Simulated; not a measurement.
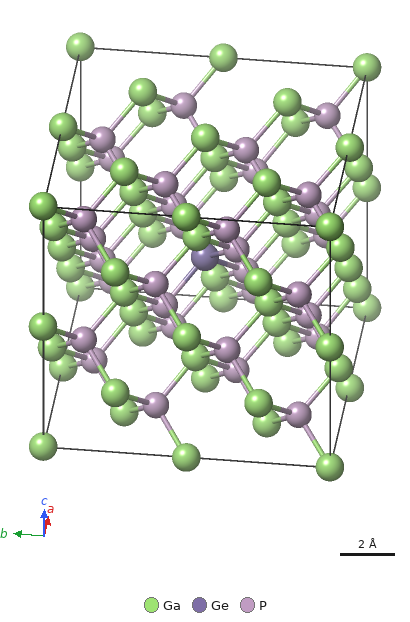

*The structure as given in the input (ball-and-stick view of the cell of the calculation, seen at an oblique angle).*

**Run report: Ga31GeP32 (charge −1), geometry relaxation (part 1 of 2)**

- system: Ga31GeP32 (defect cell, 64 atoms in the cell, total charge −1)
- method: DFT, PBEsol, PAW, plane waves

**The input**
```yaml
crystal:
  lattice:
    - [10.876976, 0.000000, 0.000000]
    - [0.000000, 10.876976, 0.000000]
    - [0.000000, 0.000000, 10.876976]
  atoms:
    - { symbol: Ga, position: [0.000342, 0.001185, 0.001951] }
    - { symbol: Ga, position: [0.999541, 0.001742, 0.501594] }
    - { symbol: Ga, position: [0.998480, 0.501679, 0.000479] }
    - { symbol: Ga, position: [0.999718, 0.500176, 0.500247] }
    - { symbol: Ga, position: [0.499958, 0.996340, 0.000749] }
    - { symbol: Ga, position: [0.499530, 0.000477, 0.500222] }
    - { symbol: Ga, position: [0.500452, 0.500664, 0.997305] }
    - { symbol: Ga, position: [0.248803, 0.253365, 0.998779] }
    - { symbol: Ga, position: [0.246949, 0.246681, 0.502693] }
    - { symbol: Ga, position: [0.250695, 0.750848, 0.000649] }
    - { symbol: Ga, position: [0.249539, 0.750971, 0.498962] }
    - { symbol: Ga, position: [0.751871, 0.246480, 0.000476] }
    - { symbol: Ga, position: [0.750133, 0.249044, 0.498078] }
    - { symbol: Ga, position: [0.748075, 0.750378, 0.002244] }
    - { symbol: Ga, position: [0.749712, 0.750071, 0.496842] }
    - { symbol: Ga, position: [0.247303, 0.002405, 0.250728] }
    - { symbol: Ga, position: [0.250517, 0.996807, 0.749762] }
    - { symbol: Ga, position: [0.248501, 0.502365, 0.252596] }
    - { symbol: Ga, position: [0.248479, 0.497824, 0.752248] }
    - { symbol: Ga, position: [0.747638, 0.002644, 0.248620] }
    - { symbol: Ga, position: [0.752564, 0.997834, 0.748337] }
    - { symbol: Ga, position: [0.752790, 0.499311, 0.250079] }
    - { symbol: Ga, position: [0.748489, 0.500295, 0.749428] }
    - { symbol: Ga, position: [0.999655, 0.249896, 0.247253] }
    - { symbol: Ga, position: [0.001099, 0.250782, 0.750031] }
    - { symbol: Ga, position: [0.997647, 0.749260, 0.248169] }
    - { symbol: Ga, position: [0.001012, 0.750364, 0.747569] }
    - { symbol: Ga, position: [0.497968, 0.250569, 0.251485] }
    - { symbol: Ga, position: [0.500899, 0.249565, 0.751750] }
    - { symbol: Ga, position: [0.498452, 0.749993, 0.252029] }
    - { symbol: Ga, position: [0.500107, 0.750676, 0.751329] }
    - { symbol: Ge, position: [0.502481, 0.501993, 0.500584] }
    - { symbol: P, position: [0.126222, 0.126963, 0.125665] }
    - { symbol: P, position: [0.123765, 0.126421, 0.627507] }
    - { symbol: P, position: [0.125401, 0.624016, 0.123649] }
    - { symbol: P, position: [0.124731, 0.625467, 0.627676] }
    - { symbol: P, position: [0.621772, 0.123107, 0.123113] }
    - { symbol: P, position: [0.623632, 0.124318, 0.629598] }
    - { symbol: P, position: [0.625276, 0.626917, 0.122153] }
    - { symbol: P, position: [0.625060, 0.625597, 0.623627] }
    - { symbol: P, position: [0.374562, 0.376151, 0.126187] }
    - { symbol: P, position: [0.374353, 0.375616, 0.627663] }
    - { symbol: P, position: [0.374026, 0.871547, 0.123615] }
    - { symbol: P, position: [0.376800, 0.876298, 0.627703] }
    - { symbol: P, position: [0.874198, 0.375778, 0.124388] }
    - { symbol: P, position: [0.871476, 0.373372, 0.623514] }
    - { symbol: P, position: [0.871291, 0.874380, 0.124511] }
    - { symbol: P, position: [0.875879, 0.874722, 0.629127] }
    - { symbol: P, position: [0.374852, 0.124198, 0.374653] }
    - { symbol: P, position: [0.372841, 0.123995, 0.877205] }
    - { symbol: P, position: [0.373117, 0.625021, 0.375563] }
    - { symbol: P, position: [0.373971, 0.623864, 0.877787] }
    - { symbol: P, position: [0.873869, 0.126812, 0.377162] }
    - { symbol: P, position: [0.873920, 0.122872, 0.874341] }
    - { symbol: P, position: [0.875739, 0.626640, 0.372112] }
    - { symbol: P, position: [0.875877, 0.623860, 0.872182] }
    - { symbol: P, position: [0.127140, 0.375475, 0.374020] }
    - { symbol: P, position: [0.124017, 0.376844, 0.875558] }
    - { symbol: P, position: [0.125324, 0.875907, 0.374088] }
    - { symbol: P, position: [0.125490, 0.875751, 0.875583] }
    - { symbol: P, position: [0.625512, 0.374880, 0.373475] }
    - { symbol: P, position: [0.622648, 0.374683, 0.876017] }
    - { symbol: P, position: [0.624650, 0.874293, 0.375714] }
    - { symbol: P, position: [0.626778, 0.875566, 0.874128] }
  symmetry: { detect: false }
kpoints:
  mp_grid: { grid: [1, 1, 1], shift: [0.25, 0.25, 0.25] }
hamiltonian:
  xc: pbesol
total_charge: -1
scf:
  occupations: { method: fermi_dirac, width: 0.01 }
relax:
  f_tol: 0.03
  max_steps: 80
  escape_saddle: false
  adjacent_minimum: "off"
output:
  forces: true
  eigenvalues: true
  populations: true
  charged_corrections: { epsilon: 11.1 }
```

Machine: 8 threads of Intel Xeon, 18 GiB of memory available, shared host.

Command:
```bash
dft run in.yaml --threads 8 --pin off --max-ram 17100MiB --runs-dir r --events-out ev --progress --plain
```

**Log**
```
Pseudopotentials: kind: paw
Functional definition: PBEsol
  exchange = pbesol_x
  correlation = pbesol_c
Crystal: 64 atoms, lattice volume = 1286.840 Å³
Basis set: ecut = 420 eV, 25269 PW (Γ), exchange–correlation on 150×150×150 points (8 copies of the dense FFT grid, shifted against one another)
Bands: 353, of which v1, the nominal top of the filled ones, is band 289 counted from 1 (288 counted from 0)
Symmetry: 1 space group operations
k-points: 1
Non-local potential: Ga, projectors of the file, l = 0: 2, l = 1: 2, l = 2: 3, l = 3: 1
Non-local potential: Ge, projectors of the file, l = 0: 2, l = 1: 2, l = 2: 3, l = 3: 1
Non-local potential: P, projectors of the file, l = 0: 2, l = 1: 2, l = 2: 2
PAW form: soft (Blöchl's): semilocal exchange-correlation on the pseudo side does not see the compensation charge
PAW frozen core: Ga, regenerated for the run's functional, and the local potential with it (the file was generated under x = pbe(κ = 0.804, μ = 0.2195149727645171), c = pbe(β = 0.06672455060314922))
PAW frozen core: Ge, regenerated for the run's functional, and the local potential with it (the file was generated under x = pbe(κ = 0.804, μ = 0.2195149727645171), c = pbe(β = 0.06672455060314922))
PAW frozen core: P, regenerated for the run's functional, and the local potential with it (the file was generated under x = pbe(κ = 0.804, μ = 0.2195149727645171), c = pbe(β = 0.06672455060314922))
PAW one-centre angular grid: Ga, 590 points (default); XC on 64 Gauss nodes
PAW one-centre angular grid: Ge, 590 points (default); XC on 64 Gauss nodes
PAW one-centre angular grid: P, 110 points (default); XC on 64 Gauss nodes
Initial density: superposition of atomic densities (neutral atoms scaled as one to the charged cell's electrons: chi_scale 0, normalization atom), corrected by the library's trained network
Initial wavefunctions: pseudopotential atomic-orbital guess
Functional: x = pbesol(κ = 0.804, μ = 0.12345679012345678), c = pbesol(β = 0.046)
SCF iter   1: F=—  HF=-143989.961287 eV  |F-HF|=—  |Δ(HF+E_count)|=         —  Δρ=1.06e-2  dr2=1.92e0  ethr=1.77e-3  ⟨swp⟩=8.0  Hψ=1644  notcnv=0
preconditioner: auto → Resta (q_TF=auto, 2.388 Å⁻¹)  ε∞=4.3  [insulator: Δε(μ)=0.319 eV  Ē_g=13.539 eV  σ=0.010 eV  W_gap=1.00  n_scr=304 (ndim 8)  ℏωp=24.7 eV  f_vac=0.011  D(μ)=0.00/eV (n_scr^D=0)  ε∞_Penn≈4.3]
SCF iter   2: F=—  HF=-143989.486055 eV  |F-HF|=—  |Δ(HF+E_count)|=   4.75e-1  Δρ=3.70e-3  dr2=2.68e-1  ethr=3.33e-4  ⟨swp⟩=4.0  Hψ=706  notcnv=0  defer=57
SCF iter   3: F=—  HF=-143989.406289 eV  |F-HF|=—  |Δ(HF+E_count)|=   7.98e-2  Δρ=1.93e-3  dr2=8.04e-2  ethr=4.64e-5  ⟨swp⟩=3.0  Hψ=594  notcnv=0  defer=57
SCF iter   4: F=—  HF=-143989.390535 eV  |F-HF|=—  |Δ(HF+E_count)|=   1.58e-2  Δρ=6.41e-4  dr2=6.52e-3  ethr=1.39e-5  ⟨swp⟩=3.0  Hψ=598  notcnv=0  defer=57
SCF iter   5: F=—  HF=-143989.391258 eV  |F-HF|=—  |Δ(HF+E_count)|=   7.22e-4  Δρ=2.20e-4  dr2=9.07e-4  ethr=1.13e-6  ⟨swp⟩=3.0  Hψ=650  notcnv=0  defer=57
SCF iter   6: F=—  HF=-143989.391205 eV  |F-HF|=—  |Δ(HF+E_count)|=   5.29e-5  Δρ=9.23e-5  dr2=9.36e-5  ethr=1.57e-7  ⟨swp⟩=2.0  Hψ=585  notcnv=0  defer=57
SCF iter   7: F=-143989.391177 eV  HF=-143989.391169 eV  |F-HF|=7.69e-6  |Δ(HF+E_count)|=   3.58e-5  Δρ=3.12e-5  dr2=1.13e-5  ethr=3.89e-9  ⟨swp⟩=13.0  Hψ=1820  notcnv=0
SCF 1 converged in 7 iterations: F = -143989.391177 eV  dr2 = 1.13e-5
  greatest PAW one-centre occupation: 0.998 electrons in one spin orbital (limit 2), on the Ge atom at site 31 (counted from 0), in its partial waves of l = 2
relax step   1: F+E_penalty+E_count = -143989.39117668 eV  Δ(F+E_penalty+E_count) = +0.000e0 eV  max|allowed force component| = 7.503e-1 eV/Å  Δτ_max = 0.0000 Å  (7 SCF iters, dr2 threshold 2.25e-5 eV, accepted)
Initial density: handed on by an earlier stage of this run
Initial wavefunctions: those handed on with the density
iter 1 solved again at ethr=1.50e-5 eV; its pass at ethr=3.10e-3 eV (dr2=8.66e-2 eV) is discarded
SCF iter   1: F=—  HF=-143989.840796 eV  |F-HF|=—  |Δ(HF+E_count)|=         —  Δρ=2.80e-3  dr2=9.52e-2  ethr=1.50e-5  ⟨swp⟩=3.0  Hψ=1093  notcnv=0  defer=57
preconditioner: auto → Resta (q_TF=auto, 2.388 Å⁻¹)  ε∞=4.2  [insulator: Δε(μ)=0.267 eV  Ē_g=13.765 eV  σ=0.010 eV  W_gap=1.00  n_scr=304 (ndim 8)  ℏωp=24.7 eV  f_vac=0.003  D(μ)=0.00/eV (n_scr^D=0)  ε∞_Penn≈4.2]
SCF iter   2: F=—  HF=-143989.827089 eV  |F-HF|=—  |Δ(HF+E_count)|=   1.37e-2  Δρ=1.49e-3  dr2=1.76e-2  ethr=1.50e-5  ⟨swp⟩=5.0  Hψ=408  notcnv=0  defer=57
SCF iter   3: F=—  HF=-143989.823898 eV  |F-HF|=—  |Δ(HF+E_count)|=   3.19e-3  Δρ=4.58e-4  dr2=4.33e-3  ethr=3.04e-6  ⟨swp⟩=2.0  Hψ=649  notcnv=0  defer=57
SCF iter   4: F=—  HF=-143989.823392 eV  |F-HF|=—  |Δ(HF+E_count)|=   5.06e-4  Δρ=9.54e-5  dr2=1.82e-4  ethr=7.48e-7  ⟨swp⟩=3.0  Hψ=592  notcnv=0  defer=57
SCF iter   5: F=-143989.823357 eV  HF=-143989.823377 eV  |F-HF|=2.00e-5  |Δ(HF+E_count)|=   1.47e-5  Δρ=4.00e-5  dr2=2.78e-5  ethr=6.09e-9  ⟨swp⟩=12.0  Hψ=2007  notcnv=0
SCF 2 converged in 5 iterations: F = -143989.823357 eV  dr2 = 2.78e-5
relax step   2: F+E_penalty+E_count = -143989.82335708 eV  Δ(F+E_penalty+E_count) = -4.322e-1 eV  max|allowed force component| = 3.521e-1 eV/Å  Δτ_max = 0.0979 Å  (5 SCF iters, dr2 threshold 3.52e-5 eV, accepted)
SCF iter   1: F=—  HF=-143989.956701 eV  |F-HF|=—  |Δ(HF+E_count)|=         —  Δρ=2.61e-3  dr2=8.10e-2  ethr=1.51e-4  ⟨swp⟩=6.0  Hψ=887  notcnv=0  defer=57
preconditioner: auto → Resta (q_TF=auto, 2.388 Å⁻¹)  ε∞=4.2  [insulator: Δε(μ)=0.405 eV  Ē_g=13.752 eV  σ=0.010 eV  W_gap=1.00  n_scr=304 (ndim 8)  ℏωp=24.7 eV  f_vac=0.003  D(μ)=0.00/eV (n_scr^D=0)  ε∞_Penn≈4.2]
SCF iter   2: F=—  HF=-143989.944624 eV  |F-HF|=—  |Δ(HF+E_count)|=   1.21e-2  Δρ=1.38e-3  dr2=1.44e-2  ethr=1.40e-5  ⟨swp⟩=3.0  Hψ=514  notcnv=0  defer=57
SCF iter   3: F=—  HF=-143989.942806 eV  |F-HF|=—  |Δ(HF+E_count)|=   1.82e-3  Δρ=3.94e-4  dr2=3.42e-3  ethr=2.49e-6  ⟨swp⟩=2.0  Hψ=592  notcnv=0  defer=57
SCF iter   6: F=-143989.941436 eV  HF=-143989.941436 eV  |F-HF|=6.21e-8  |Δ(HF+E_count)|=   2.67e-7  Δρ=1.30e-5  dr2=3.13e-6  ethr=1.34e-9  ⟨swp⟩=12.0  Hψ=1854  notcnv=0
SCF 3 converged in 6 iterations: F = -143989.941436 eV  dr2 = 3.13e-6
relax step   3: F+E_penalty+E_count = -143989.94143602 eV  Δ(F+E_penalty+E_count) = -1.181e-1 eV  max|allowed force component| = 1.086e-1 eV/Å  Δτ_max = 0.1399 Å  (6 SCF iters, dr2 threshold 7.75e-6 eV, accepted)
SCF iter   1: F=—  HF=-143989.969030 eV  |F-HF|=—  |Δ(HF+E_count)|=         —  Δρ=1.69e-3  dr2=2.67e-2  ethr=6.45e-5  ⟨swp⟩=6.0  Hψ=859  notcnv=0  defer=57
preconditioner: auto → Resta (q_TF=auto, 2.388 Å⁻¹)  ε∞=4.2  [insulator: Δε(μ)=0.480 eV  Ē_g=13.756 eV  σ=0.010 eV  W_gap=1.00  n_scr=304 (ndim 8)  ℏωp=24.7 eV  f_vac=0.003  D(μ)=0.00/eV (n_scr^D=0)  ε∞_Penn≈4.2]
SCF iter   2: F=—  HF=-143989.964991 eV  |F-HF|=—  |Δ(HF+E_count)|=   4.04e-3  Δρ=9.09e-4  dr2=6.16e-3  ethr=4.62e-6  ⟨swp⟩=2.0  Hψ=700  notcnv=0  defer=57
SCF iter   3: F=—  HF=-143989.964095 eV  |F-HF|=—  |Δ(HF+E_count)|=   8.97e-4  Δρ=1.81e-4  dr2=1.16e-3  ethr=1.07e-6  ⟨swp⟩=2.0  Hψ=592  notcnv=0  defer=57
SCF iter   4: F=—  HF=-143989.963954 eV  |F-HF|=—  |Δ(HF+E_count)|=   1.41e-4  Δρ=4.53e-5  dr2=3.32e-5  ethr=2.01e-7  ⟨swp⟩=3.0  Hψ=432  notcnv=0  defer=57
SCF iter   5: F=—  HF=-143989.963004 eV  |F-HF|=—  |Δ(HF+E_count)|=   9.50e-4  Δρ=2.13e-5  dr2=6.68e-6  ethr=5.75e-9  ⟨swp⟩=3.0  Hψ=644  notcnv=0  defer=57
SCF iter   6: F=-143989.963003 eV  HF=-143989.963003 eV  |F-HF|=2.37e-8  |Δ(HF+E_count)|=   1.28e-6  Δρ=6.75e-6  dr2=1.05e-6  ethr=1.94e-10  ⟨swp⟩=12.0  Hψ=1997  notcnv=0
SCF 4 converged in 6 iterations: F = -143989.963003 eV  dr2 = 1.05e-6
relax step   4: F+E_penalty+E_count = -143989.96300252 eV  Δ(F+E_penalty+E_count) = -2.157e-2 eV  max|allowed force component| = 4.369e-2 eV/Å  Δτ_max = 0.1057 Å  (6 SCF iters, dr2 threshold 1.12e-6 eV, accepted)
SCF iter   1: F=—  HF=-143989.967869 eV  |F-HF|=—  |Δ(HF+E_count)|=         —  Δρ=8.31e-4  dr2=5.05e-3  ethr=1.07e-5  ⟨swp⟩=5.0  Hψ=792  notcnv=0  defer=57
preconditioner: auto → Resta (q_TF=auto, 2.388 Å⁻¹)  ε∞=4.2  [insulator: Δε(μ)=0.508 eV  Ē_g=13.750 eV  σ=0.010 eV  W_gap=1.00  n_scr=304 (ndim 8)  ℏωp=24.7 eV  f_vac=0.003  D(μ)=0.00/eV (n_scr^D=0)  ε∞_Penn≈4.2]
SCF iter   2: F=—  HF=-143989.967134 eV  |F-HF|=—  |Δ(HF+E_count)|=   7.35e-4  Δρ=4.50e-4  dr2=1.39e-3  ethr=8.74e-7  ⟨swp⟩=2.0  Hψ=693  notcnv=0  defer=57
SCF iter   3: F=—  HF=-143989.966949 eV  |F-HF|=—  |Δ(HF+E_count)|=   1.85e-4  Δρ=5.98e-5  dr2=1.27e-4  ethr=2.41e-7  ⟨swp⟩=2.0  Hψ=585  notcnv=0  defer=57
SCF iter   4: F=—  HF=-143989.966918 eV  |F-HF|=—  |Δ(HF+E_count)|=   3.12e-5  Δρ=1.96e-5  dr2=5.39e-6  ethr=2.19e-8  ⟨swp⟩=3.0  Hψ=586  notcnv=0  defer=57
SCF iter   5: F=—  HF=-143989.965977 eV  |F-HF|=—  |Δ(HF+E_count)|=   9.41e-4  Δρ=8.47e-6  dr2=1.11e-6  ethr=9.32e-10  ⟨swp⟩=3.0  Hψ=642  notcnv=0  defer=57
SCF iter   6: F=—  HF=-143989.965977 eV  |F-HF|=—  |Δ(HF+E_count)|=   2.67e-7  Δρ=2.91e-6  dr2=1.46e-7  ethr=1.91e-10  ⟨swp⟩=2.0  Hψ=585  notcnv=0  defer=57
SCF iter   7: F=-143989.965977 eV  HF=-143989.965977 eV  |F-HF|=3.93e-9  |Δ(HF+E_count)|=   4.73e-8  Δρ=1.00e-6  dr2=2.03e-8  ethr=1.73e-11  ⟨swp⟩=12.0  Hψ=1642  notcnv=0
SCF 5 converged in 7 iterations: F = -143989.965977 eV  dr2 = 2.03e-8
relax step   5: F+E_penalty+E_count = -143989.96597696 eV  Δ(F+E_penalty+E_count) = -2.974e-3 eV  max|allowed force component| = 1.980e-2 eV/Å  Δτ_max = 0.0462 Å  (7 SCF iters, accepted)
```

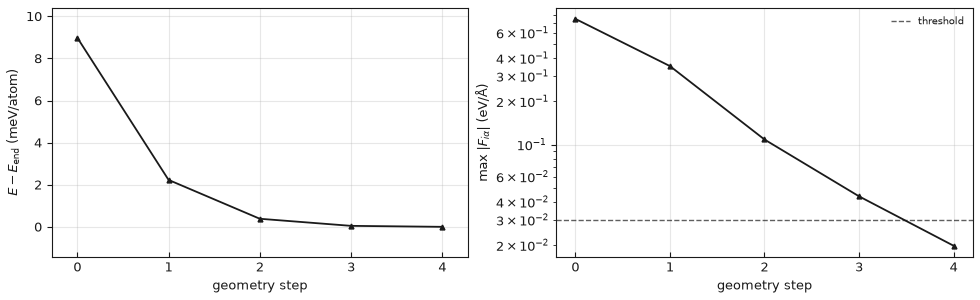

*Progress of the relaxation, step by step (the first geometry is step 0 here and step 1 in the log).*

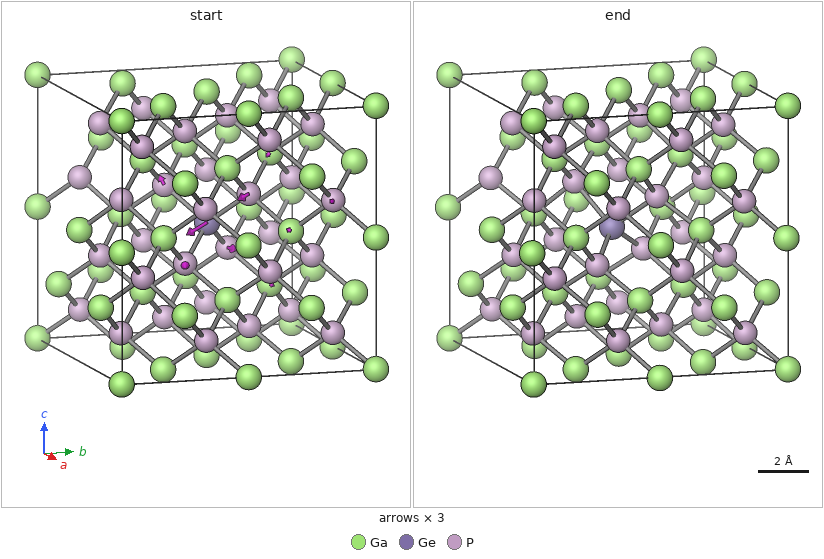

*Before (left) and after (right) the relaxation, at one scale (ball-and-stick view of the cell of the calculation (origin shifted), seen slightly off an axis). The pink arrows give the displacements, magnified 3 times.*

After 4 geometry steps the energy has fallen by 9.0 meV per atom. The largest force component goes from 0.75 to 0.02 eV/Å. The largest move is that of Ge32, 0.39 Å. Largest moves by element: Ge 0.39 Å, P 0.21 Å, Ga 0.10 Å. The cell doesn't change. Among the contacts that change: Ge32–P40 2.319 → 2.492 Å, Ge32–P51 2.371 → 2.434 Å, Ga14–P39 2.300 → 2.362 Å, Ga14–P56 2.414 → 2.352 Å. Among the angles that change: Ga18–P51–Ge32 110.6° → 95.9°, Ga9–P42–Ge32 110.2° → 95.9°, Ga28–P61–Ge32 109.4° → 96.0°. (Atoms are counted from 1 in the order of the input.)

```
SCF converged after 7 iterations
Free energy (F): -143989.965977 eV
Harris-Foulkes:  -143989.965977 eV  (|F-HF|=3.93e-9)
Internal energy: -143989.965977 eV  (E = F + TS)
E sigma→0 (E₀):  -143989.965977 eV
Fermi energy:    8.533147 eV
--- Per-component energies (eV) ---
  E_band       = -1968.957549
  E_kinetic    = 5970.358566
  E_local      = -70721.408172  (includes V_loc(G=0)·N_el)
  E_nonlocal   = 14716.476249
  E_hartree    = 32596.290886
  E_xc         = -4169.654904
  E_vxc        = -3832.433499  (∫ρ·V_xc dr)
  E_paw        = -80140.425919  (= ΣΔE_a)
  E_vpaw       = -13294.525827  (= ΣTr[D̂ρ^β])
  E_aug_tail   = -0.002888  (compensation charges beyond the density's cutoff)
  E_ewald      = -42270.745119
  E_core_change = 29.145323  (= ΣΔE_core)
  E_smearing   = -0.000000  (= −TS)
  E_closure    = -0.000000  (closes the sum)
  E_deformation_potential = -13.570588  (in the stress; not in F)
  Σ components = -143989.965977   (vs F -143989.965977, Δ=0.00e0)
```
